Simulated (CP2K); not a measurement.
# CH3 (SMILES [CH3]): GFN2-xTB

What is the energy change on altering one bond length of CH3 at GFN2-xTB? 

Program for the calculation: CP2K 2026.2.

1 further run of the same task is left out (set aside as unsound or not needed).

### 1 The molecule

CH3 has 4 atoms, charge 0, and is taken as a doublet. As SMILES, `[CH3]`. The coordinates come from a PBE0-D4/def2-TZVP relaxation.

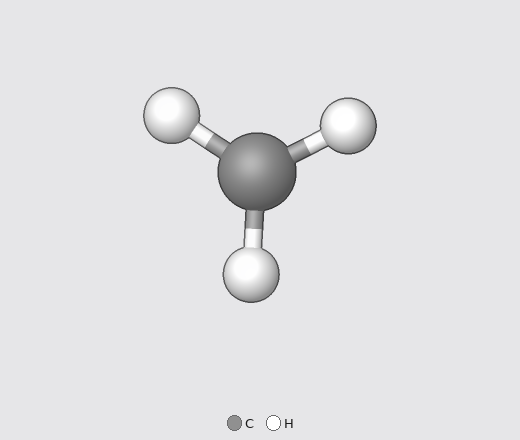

Viewed from a chosen angle; carbon grey, hydrogen white.

### 2 A single-point energy at GFN2-xTB

run.inp

```
&GLOBAL
    PROJECT_NAME run
    RUN_TYPE ENERGY
    PRINT_LEVEL MEDIUM
&END GLOBAL
&FORCE_EVAL
    METHOD Quickstep
    &DFT
        MULTIPLICITY 2
        UNRESTRICTED_KOHN_SHAM T
        &QS
            METHOD XTB
            EPS_DEFAULT 1.0E-10
            &XTB
                GFN_TYPE TBLITE
                &TBLITE
                    METHOD GFN2
                &END TBLITE
                CHECK_ATOMIC_CHARGES F
            &END XTB
        &END QS
        &POISSON
            PERIODIC NONE
            POISSON_SOLVER ANALYTIC
        &END POISSON
        &SCF
            SCF_GUESS ATOMIC
            EPS_SCF 1.0E-06
            MAX_SCF 150
            ADDED_MOS 4
            &DIAGONALIZATION
                ALGORITHM STANDARD
            &END DIAGONALIZATION
            &MIXING
                METHOD DIRECT_P_MIXING
                ALPHA 0.4
            &END MIXING
            &SMEAR ON
                METHOD FERMI_DIRAC
                ELECTRONIC_TEMPERATURE [K] 300
                FIXED_MAGNETIC_MOMENT 1.0
            &END SMEAR
        &END SCF
        &PRINT
            &MOMENTS
                PERIODIC F
                REFERENCE COM
                MAX_MOMENT 1
            &END MOMENTS
            &MO ON
                ENERGIES T
                OCCUPATION_NUMBERS T
                NDIGITS 6
                &EACH
                    QS_SCF 0
                &END EACH
                ADD_LAST NUMERIC
            &END MO
            &HIRSHFELD OFF
            &END HIRSHFELD
        &END PRINT
    &END DFT
    &SUBSYS
        &CELL
            ABC 11.7 11.6 11.2
            PERIODIC NONE
        &END CELL
        &COORD
            C      5.895600     5.716200     5.605750
            H      5.986800     6.618100     6.192950
            H      5.012400     5.548600     5.007050
            H      6.687600     4.981900     5.617150
        &END COORD
    &END SUBSYS
&END FORCE_EVAL
```

Run with:

```
$ OMP_NUM_THREADS=1 cp2k.psmp run.inp > run.out
```

The log of the run:

```text
CP2K| version string:                                       CP2K version 2026.2
[...]
 GLOBAL| Method name                                                        CP2K
[...]
 GLOBAL| Run type                                                         ENERGY
[...]
                             - Atoms:                                          4
[...]
                             - Spherical basis functions:                      7
[...]
 Number of electrons:                                                          4
[...]
  *** SCF run converged in     8 steps ***
[...]
  Fermi energy:                                                -0.13636795365486
[...]
 TB_DIPOLE| Moment [Debye]          0.00001274       0.00002007      -0.00000459
 TB_DIPOLE| Derivative [a.u.]       0.00000000       0.00000000       0.00000000
[...]
 ENERGY| Total FORCE_EVAL ( QS ) energy [hartree]             -3.576769291751831
[...]
```

Run time: 0.2 s. Hardware: 1 thread of Arm Neoverse V2, shared host.

### 3 The distorted shape at the same level

molecule.inp

```
&GLOBAL
   PROJECT_NAME molecule
   RUN_TYPE ENERGY
   PRINT_LEVEL MEDIUM
&END GLOBAL

&FORCE_EVAL
   METHOD Quickstep
   &DFT
      MULTIPLICITY 2
      UKS T
      # Quickstep
      &QS
         METHOD XTB
         EPS_DEFAULT 1.0E-10
         &XTB
            GFN_TYPE TBLITE
            &TBLITE
               METHOD GFN2
            &END TBLITE
            CHECK_ATOMIC_CHARGES F
         &END XTB
      &END QS
      # isolated system
      &POISSON
         PERIODIC NONE
         POISSON_SOLVER ANALYTIC
      &END POISSON
      # self-consistent field
      &SCF
         SCF_GUESS ATOMIC
         EPS_SCF 1.0E-06
         MAX_SCF 150
         ADDED_MOS 4
         &DIAGONALIZATION
            ALGORITHM STANDARD
         &END DIAGONALIZATION
         &MIXING
            METHOD DIRECT_P_MIXING
            ALPHA 0.4
         &END MIXING
         &SMEAR ON
            METHOD FERMI_DIRAC
            ELECTRONIC_TEMPERATURE [K] 300
            FIXED_MAGNETIC_MOMENT 1.0
         &END SMEAR
      &END SCF
      &PRINT
         &MOMENTS
            PERIODIC F
            REFERENCE COM
            MAX_MOMENT 1
         &END MOMENTS
         &MO ON
            ENERGIES T
            OCCUPATION_NUMBERS T
            NDIGITS 6
            &EACH
               QS_SCF 0
            &END EACH
            ADD_LAST NUMERIC
         &END MO
         &HIRSHFELD OFF
         &END HIRSHFELD
      &END PRINT
   &END DFT
   &SUBSYS
      &CELL
         ABC 12.4 11.6 11.7
         PERIODIC NONE
      &END CELL
      &COORD
         C      6.598862     5.716200     6.095217
         H      6.690062     6.618100     6.682418
         H      5.009139     5.414527     5.017582
         H      7.390862     4.981900     6.106618
      &END COORD
   &END SUBSYS
&END FORCE_EVAL
```

Run with:

```
$ OMP_NUM_THREADS=1 cp2k.psmp -i molecule.inp > molecule.out 2>&1
```

The log of the run:

```text
CP2K| version string:                                       CP2K version 2026.2
[...]
 GLOBAL| Method name                                                        CP2K
[...]
 GLOBAL| Run type                                                         ENERGY
[...]
                             - Atoms:                                          4
[...]
                             - Spherical basis functions:                      7
[...]
 Number of electrons:                                                          4
[...]
  *** SCF run converged in    16 steps ***
[...]
  Fermi energy:                                                -0.32474468403800
[...]
 TB_DIPOLE| Moment [Debye]          0.43726233       0.08299165       0.29638732
 TB_DIPOLE| Derivative [a.u.]       0.00000000       0.00000000       0.00000000
[...]
 ENERGY| Total FORCE_EVAL ( QS ) energy [hartree]             -3.455334665486206
[...]
```

It took 0.2 s on 1 thread of Arm Neoverse V2, shared host.

### 4 Results

Level: GFN2-xTB.

| quantity | value |
| --- | --- |
| first shape: total energy | -3.57677 Eh |
| first shape: dipole moment (from atomic charges alone) | 0.00 D |
| first shape: HOMO energy (highest over α and β) | -9.79 eV |
| first shape: LUMO energy (lowest over α and β) | -8.25 eV |
| distorted shape: total energy | -3.45533 Eh |
| distorted shape: dipole moment (from atomic charges alone) | 0.53 D |
| distorted shape: HOMO energy (highest over α and β) | -10.28 eV |
| distorted shape: LUMO energy (lowest over α and β) | -8.11 eV |
| energy change with the C1–H3 bond stretched from 1.080 to 1.944 Å | 3.304 eV |

**Reading.** With the C1–H3 bond stretched from 1.080 to 1.944 Å the energy rises by 3.30 eV (319 kJ/mol). The first shape isn't relaxed at this level, so the change isn't measured from a minimum. The dipole (distorted shape) comes from point charges on the atoms alone, without atomic dipoles, so it is partial.
